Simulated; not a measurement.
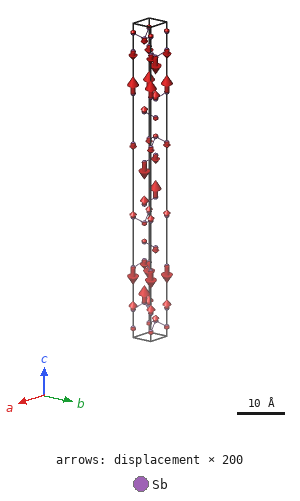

This is a relaxation of crystalline Sb (built on the C_166 type). The starting structure is drawn; red arrows show the displacements (the part carried along by the change of the cell is left out), 200 times their true length.

Style: ball-and-stick. Shown: the conventional cell (3 times the calculation's cell), from a free direction. Lengths and directions refer to the drawn axes.

Case: C type (R-3m, No. 166).

Level of theory: DFT PBE, scalar-relativistic, plane waves, PAW. Settings: plane-wave cutoff 420 eV; k-point mesh 12 × 12 × 12; occupations gaussian; smearing width 0.01 eV; no spin polarisation; cell and atoms relaxed; force threshold 0.01 eV/Å; at most 80 steps.

What happened in the run?

Answer. The energy falls by 3.8 meV per cell of the calculation in 2 accepted moves (4 points after the start). The largest force component goes from 0.04 to 0.0059 eV/Å. The pressure goes from −0.13 to 0.02 GPa. The line search rejected the trial step at point 1 of the run. At 1 point the geometry stayed and the basis and grid were re-selected for the new cell (energy shift of 0.5 meV per cell of the calculation at most each time). The largest moves relative to the cell, 0.021 Å, are those of Sb atoms. Cell: a = b 4.191 → 4.169 Å (−0.5 %), c 76.428 → 76.494 Å (+0.1 %). Volume −1.0 %. Among the contacts that change: Sb–Sb 2.903 → 2.899 Å. The space group stays R-3m (No. 166).

Cost: the PBE cell relaxation behind this (8 atoms in its input) needed 5.4 min of wall time on 4 threads (processor not recorded). The program was a development build.
